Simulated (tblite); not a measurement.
# Geometry relaxation of C2H9BO2Si

The run: geometry relaxation of C2H9BO2Si. Method and program: GFN2-xTB geometry optimisation, gas phase (tblite 0.8.0).

It belongs to a series of runs on one base structure; here: Si replaced by C.

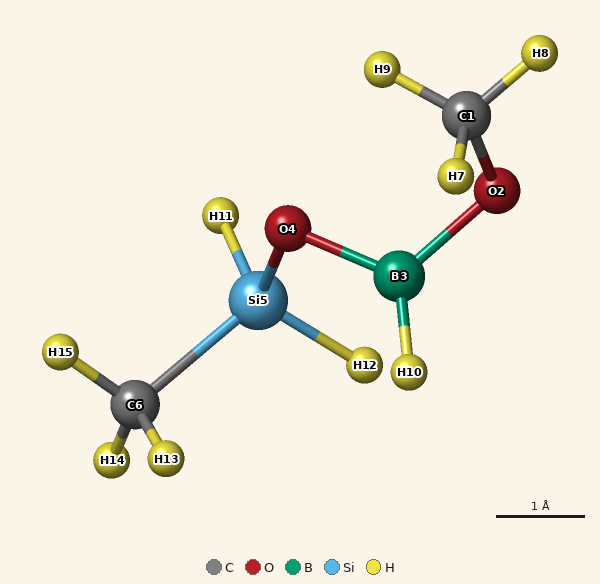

**Figure 1.** The input geometry (ball-and-stick view, seen at a tilt; atoms are numbered from 1 in the order of the input). Bond lengths as drawn: B–H 1.18 Å, B–O 1.45 to 1.48 Å, C–H 1.10 to 1.13 Å, C–O 1.40 Å, C–Si 1.87 Å, H–Si 1.46 to 1.49 Å and O–Si 1.72 Å.

### The input
```
{"job": {"kind": "relax", "xc": "GFN2-xTB", "basis": "xTB"}, "charge": 0, "multiplicity": 1}
C     -2.932800    -0.121200     0.099700
O     -2.062700    -0.388300    -0.966800
B     -0.817800     0.331000    -0.610600
O     -0.092100    -0.221300     0.517400
Si     1.414700    -0.746900    -0.130000
C      2.701500     0.463200     0.489500
H     -2.988000     1.002400     0.134600
H     -3.909900    -0.571300    -0.142800
H     -2.546100    -0.484600     1.071500
H     -0.538700     1.365000    -1.112900
H      1.718600    -2.078900     0.372300
H      1.352400    -0.737900    -1.614700
H      2.330100     1.471400     0.183800
H      3.712100     0.261300     0.085200
H      2.654300     0.464000     1.601900
```

The first line tells a small driver script what to run in tblite; the rest is the geometry in Å.

Run on 1 CPU thread, shared host.

Launch command:
```bash
OMP_NUM_THREADS=1 python <driver script> task.json out
```

### Log
```
step      E/eV     max force
  0    -545.25412    3.452
  1    -545.62576    2.123
  2    -545.80646    1.219
  3    -545.85770    0.706
  4    -545.92739    0.719
  5    -545.95361    0.671
  6    -546.06635    0.577
  7    -546.09812    0.603
  8    -546.18661    0.639
  9    -546.24972    0.760
 10    -546.33336    0.889
 11    -546.41712    0.866
 12    -546.51461    0.640
 13    -546.58182    0.578
 14    -546.62921    0.525
 15    -546.67815    0.864
 16    -546.73722    0.638
 17    -546.78253    0.510
 18    -546.81333    0.406
 19    -546.84122    0.426
 20    -546.87520    0.427
 21    -546.90608    0.396
 22    -546.92367    0.270
 23    -546.93393    0.302
 24    -546.94279    0.271
 25    -546.95111    0.227
 26    -546.96352    0.278
 27    -546.97333    0.283
 28    -546.98622    0.276
 29    -546.99578    0.268
 30    -547.00209    0.210
 31    -547.00621    0.175
 32    -547.01020    0.183
 33    -547.01515    0.185
 34    -547.02204    0.232
 35    -547.02938    0.254
 36    -547.03545    0.207
 37    -547.04014    0.153
 38    -547.04384    0.160
 39    -547.04717    0.164
 40    -547.04994    0.154
 41    -547.05240    0.167
 42    -547.05558    0.171
 43    -547.06017    0.225
 44    -547.06588    0.239
 45    -547.07112    0.143
 46    -547.07499    0.158
 47    -547.07793    0.170
 48    -547.08149    0.174
 49    -547.08628    0.176
 50    -547.08986    0.128
 51    -547.09202    0.101
 52    -547.09356    0.090
 53    -547.09484    0.083
 54    -547.09608    0.067
 55    -547.09692    0.057
 56    -547.09747    0.059
 57    -547.09791    0.054
 58    -547.09842    0.049
 59    -547.09898    0.051
 60    -547.09945    0.055
 61    -547.09986    0.053
 62    -547.10024    0.051
 63    -547.10065    0.048
 64    -547.10106    0.036
 65    -547.10133    0.033
 66    -547.10146    0.023
 67    -547.10154    0.022
 68    -547.10164    0.022
 69    -547.10178    0.032
 70    -547.10194    0.032
 71    -547.10213    0.036
 72    -547.10235    0.041
 73    -547.10267    0.057
 74    -547.10312    0.074
 75    -547.10367    0.069
 76    -547.10425    0.069
 77    -547.10490    0.070
 78    -547.10573    0.073
 79    -547.10667    0.094
 80    -547.10751    0.080
 81    -547.10775    0.155
 82    -547.10883    0.072
 83    -547.10952    0.071
 84    -547.11198    0.065
 85    -547.11279    0.120
 86    -547.11346    0.048
 87    -547.11380    0.042
 88    -547.11425    0.048
 89    -547.11452    0.041
 90    -547.11480    0.045
 91    -547.11495    0.032
 92    -547.11507    0.047
 93    -547.11519    0.024
 94    -547.11532    0.026
 95    -547.11542    0.021
 96    -547.11548    0.022
 97    -547.11551    0.017
 98    -547.11555    0.011
 99    -547.11557    0.010
```

### Trajectory as extended XYZ (Å, eV, eV/Å), 7 of the 100 frames kept, from step=0 to step=99
```
15
Properties=species:S:1:pos:R:3:forces:R:3 step=0 energy=-545.25412
C    -2.9328   -0.1212    0.0997   -0.3990   0.7870   0.1910
O    -2.0627   -0.3883   -0.9668    2.3770   1.1450   0.3520
B    -0.8178    0.3310   -0.6106   -1.0010  -1.9860   1.6600
O    -0.0921   -0.2213    0.5174    0.4590   0.5960  -3.3690
Si    1.4147   -0.7469   -0.1300   -1.0660  -0.0340   0.2810
C     2.7015    0.4632    0.4895   -0.2220   0.9000   0.3250
H    -2.9880    1.0024    0.1346   -0.5940  -0.7670   0.4360
H    -3.9099   -0.5713   -0.1428    0.3910   0.2260   0.1670
H    -2.5461   -0.4846    1.0715   -0.2280   0.0230  -0.4020
H    -0.5387    1.3650   -1.1129   -0.0020  -0.4470   0.0530
H     1.7186   -2.0789    0.3723   -0.3320  -0.1140   0.0630
H     1.3524   -0.7379   -1.6147    0.0540  -0.1000   0.2990
H     2.3301    1.4714    0.1838    0.7400  -0.5580   0.1710
H     3.7121    0.2613    0.0852   -0.7140   0.3340   0.5680
H     2.6543    0.4640    1.6019    0.5370  -0.0030  -0.7960
15
Properties=species:S:1:pos:R:3:forces:R:3 step=16 energy=-546.73722
C    -3.1797   -0.0722    0.2550    0.2270  -0.1630  -0.2210
O    -2.2281    0.3381   -0.7161    0.3360   0.0560   0.5140
B    -0.8846    0.3985   -0.7330    0.0340   0.3740  -0.5160
O     0.0259   -0.3995   -0.1474   -0.0740   0.0340   0.2240
Si    1.6084   -0.8018   -0.2072   -0.3260   0.0620   0.2540
C     2.7999    0.4957    0.5242   -0.0250   0.1040   0.0810
H    -3.6528    0.8562    0.5752   -0.1080  -0.0430   0.3230
H    -3.9476   -0.6991   -0.2068    0.1370   0.0000  -0.1860
H    -2.7701   -0.6261    1.1119    0.1710   0.2510  -0.2460
H    -0.4585    1.2749   -1.4411   -0.2850  -0.3360   0.0300
H     1.5084   -2.0569    0.5119    0.1480  -0.2170   0.2770
H     1.9945   -1.0649   -1.5774    0.0900   0.0170  -0.4190
H     2.5167    1.4874    0.1876   -0.1160   0.1580   0.0440
H     3.8350    0.3712    0.2321    0.0580  -0.2870  -0.2590
H     2.8283    0.5064    1.6092   -0.2690  -0.0100   0.1000
15
Properties=species:S:1:pos:R:3:forces:R:3 step=33 energy=-547.01515
C    -3.0388   -0.0544    0.2768    0.1590  -0.0300  -0.0260
O    -2.1696    0.6496   -0.5787   -0.0420   0.0180  -0.1790
B    -0.8698    0.4739   -0.8093    0.0200   0.1240  -0.0030
O    -0.0566   -0.3620   -0.1312   -0.0250   0.0320   0.0290
Si    1.5044   -0.8111   -0.1772   -0.0120   0.0390  -0.1140
C     2.6937    0.4933    0.5379    0.0410  -0.0440  -0.0110
H    -3.6737    0.6737    0.7800   -0.0670   0.0350   0.0360
H    -3.6541   -0.7152   -0.3369   -0.0760  -0.0190   0.0150
H    -2.5090   -0.6511    1.0167    0.1540  -0.0470   0.0700
H    -0.4483    1.1449   -1.6866   -0.0450  -0.0030   0.0920
H     1.4987   -2.0323    0.6208   -0.0470  -0.0700   0.0600
H     1.8407   -1.0731   -1.5855    0.0750  -0.0210   0.0580
H     2.4667    1.4993    0.1905   -0.0450  -0.0430   0.0300
H     3.7122    0.2687    0.2353    0.0330  -0.0080  -0.0420
H     2.6992    0.5039    1.6256   -0.1240   0.0370  -0.0160
15
Properties=species:S:1:pos:R:3:forces:R:3 step=50 energy=-547.08986
C    -2.8629   -0.0963    0.3010   -0.0130  -0.0610   0.0500
O    -2.1969    0.7046   -0.6532   -0.0350  -0.0050   0.1230
B    -0.8879    0.6239   -0.9145   -0.0080  -0.0110  -0.0260
O    -0.0782   -0.2473   -0.2931    0.0310  -0.0330   0.0040
Si    1.4210   -0.8427   -0.1791    0.0080   0.0200   0.0200
C     2.5948    0.4635    0.5531   -0.0070  -0.0380  -0.0110
H    -3.4940    0.5449    0.9207    0.0350   0.0590  -0.0490
H    -3.4980   -0.8135   -0.2221   -0.0260  -0.0220  -0.0460
H    -2.1676   -0.6441    0.9428    0.0600   0.0600  -0.0830
H    -0.4847    1.3638   -1.7358   -0.0540   0.0110   0.0000
H     1.2209   -2.0183    0.6730    0.0110   0.0360   0.0320
H     1.9074   -1.2348   -1.5070   -0.0230  -0.0060  -0.0290
H     2.3815    1.4466    0.1339    0.0650  -0.0610   0.0140
H     3.6268    0.2099    0.3230   -0.0230   0.0780   0.0540
H     2.5133    0.5479    1.6352   -0.0220  -0.0280  -0.0520
15
Properties=species:S:1:pos:R:3:forces:R:3 step=66 energy=-547.10146
C    -2.7989   -0.1164    0.3244    0.0000  -0.0030   0.0000
O    -2.1999    0.7370   -0.6269   -0.0100   0.0110   0.0010
B    -0.9071    0.6738   -0.9687   -0.0020  -0.0040   0.0040
O    -0.0652   -0.2154   -0.4262    0.0060  -0.0040   0.0080
Si    1.4005   -0.8508   -0.2020    0.0110   0.0070   0.0160
C     2.5628    0.4456    0.5593    0.0040   0.0090   0.0090
H    -3.4213    0.4937    0.9821    0.0020  -0.0040  -0.0040
H    -3.4289   -0.8408   -0.1978   -0.0040   0.0010   0.0110
H    -2.0487   -0.6489    0.9131    0.0010   0.0050  -0.0180
H    -0.5594    1.4552   -1.7768   -0.0120  -0.0070   0.0010
H     1.1425   -1.9555    0.7291    0.0000  -0.0030  -0.0210
H     1.9110   -1.3261   -1.4918    0.0000  -0.0020  -0.0060
H     2.3996    1.4246    0.1146    0.0160   0.0000  -0.0160
H     3.6073    0.1861    0.4160   -0.0030  -0.0180   0.0040
H     2.4013    0.5458    1.6297   -0.0080   0.0130   0.0110
15
Properties=species:S:1:pos:R:3:forces:R:3 step=82 energy=-547.10883
C    -2.7968   -0.1346    0.3328   -0.0170   0.0050   0.0160
O    -2.2319    0.7181   -0.6389    0.0550  -0.0280  -0.0050
B    -0.9378    0.6809   -0.9805    0.0650   0.0040   0.0180
O    -0.0651   -0.1637   -0.4118    0.0220  -0.0140  -0.0110
Si    1.3981   -0.8182   -0.2154   -0.0210   0.0000   0.0100
C     2.5800    0.4447    0.5727   -0.0060  -0.0120   0.0080
H    -3.3760    0.4770    1.0258   -0.0320   0.0180   0.0230
H    -3.4632   -0.8412   -0.1669   -0.0020  -0.0180   0.0160
H    -2.0268   -0.6811    0.8814   -0.0050  -0.0150  -0.0260
H    -0.6129    1.4492   -1.8104   -0.0090  -0.0110  -0.0010
H     1.1589   -1.9612    0.6786   -0.0330   0.0630  -0.0140
H     1.8926   -1.2826   -1.5151    0.0120   0.0310  -0.0260
H     2.5754    1.3928    0.0380   -0.0100  -0.0430   0.0010
H     3.6024    0.0772    0.5845   -0.0300  -0.0060   0.0010
H     2.2988    0.6508    1.6033    0.0100   0.0260  -0.0090
15
Properties=species:S:1:pos:R:3:forces:R:3 step=99 energy=-547.11557
C    -2.7635   -0.1656    0.3576    0.0000   0.0030   0.0020
O    -2.2514    0.6955   -0.6363    0.0020   0.0040  -0.0010
B    -0.9663    0.7096   -1.0142    0.0020  -0.0060  -0.0080
O    -0.0475   -0.0951   -0.4699    0.0030   0.0040  -0.0060
Si    1.3879   -0.7881   -0.2411   -0.0030  -0.0050   0.0050
C     2.5781    0.4304    0.5964    0.0030   0.0030  -0.0040
H    -3.2853    0.4399    1.1018    0.0010  -0.0020  -0.0020
H    -3.4736   -0.8533   -0.1075   -0.0030   0.0030   0.0020
H    -1.9669   -0.7364    0.8390    0.0020  -0.0030   0.0010
H    -0.6990    1.4800   -1.8624   -0.0020  -0.0030   0.0070
H     1.0844   -1.9263    0.6357    0.0030  -0.0040  -0.0010
H     1.9159   -1.2339   -1.5349   -0.0010   0.0040   0.0000
H     2.7850    1.2880   -0.0396   -0.0040  -0.0020   0.0030
H     3.5270   -0.0466    0.8225   -0.0050   0.0020   0.0030
H     2.1711    0.8099    1.5308    0.0020  -0.0010  -0.0010
```

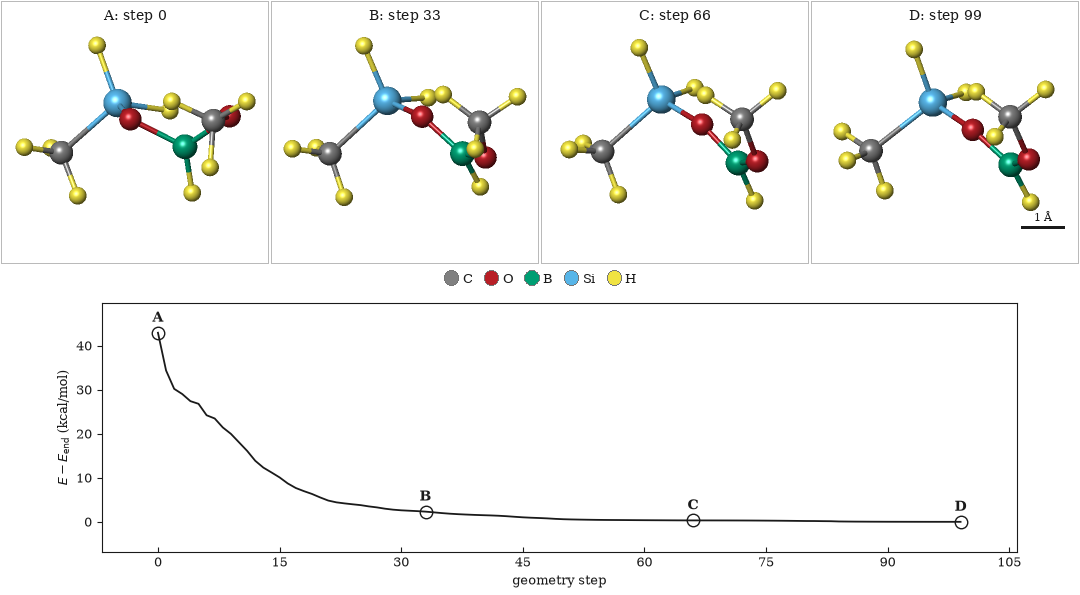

**Figure 2.** Frames of the relaxation (ball-and-stick view, seen at a tilt) above the curves, on which the letters mark them (steps are counted from 0).

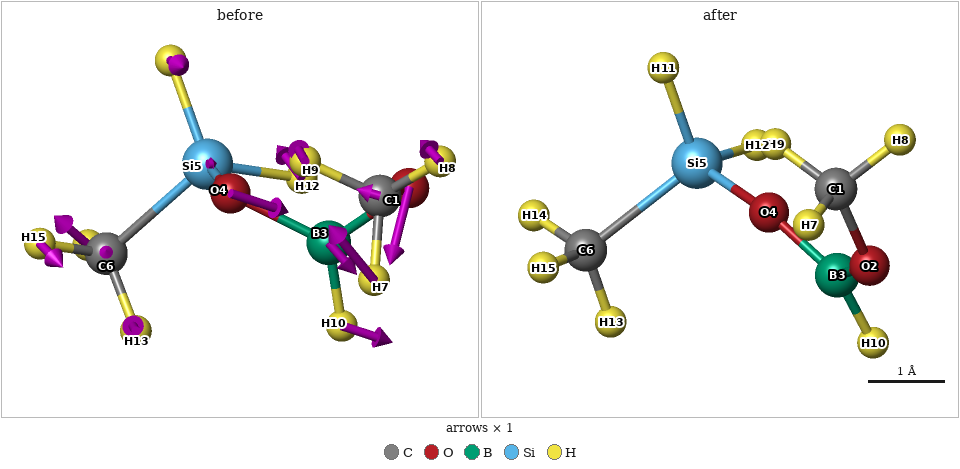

**Figure 3.** Before (left) and after (right) the relaxation, at one scale (ball-and-stick view, seen at a tilt). The pink arrows give the displacements, at true length. The largest move after the best rigid fit is that of H7, 1.20 Å. Largest moves by element: H 1.20 Å, O 1.16 Å, B 0.57 Å, C 0.33 Å, Si 0.14 Å. Among the contacts that change: O2–B3 1.481 → 1.340 Å, B3–O4 1.451 → 1.337 Å, O4–Si5 1.722 → 1.610 Å, C1–H7 1.125 → 1.092 Å. Among the angles that change: B3–O4–Si5 105.2° → 158.3°, C1–O2–B3 104.2° → 123.6°, O2–B3–O4 115.0° → 122.5°. After 99 geometry steps the energy has fallen by 42.9 kcal/mol. Largest force component: 3.4 eV/Å at the start, 0.008 eV/Å at the end. (Atoms are counted from 1 in the order of the input.)

### Results in brief

```tsv
quantity	value
outcome	converged
total energy	−547.1156 eV
wall time	0.92 s
peak memory	0.18 GiB
```

Hardware used: one thread of Arm Neoverse N1. The machine was shared with other jobs.
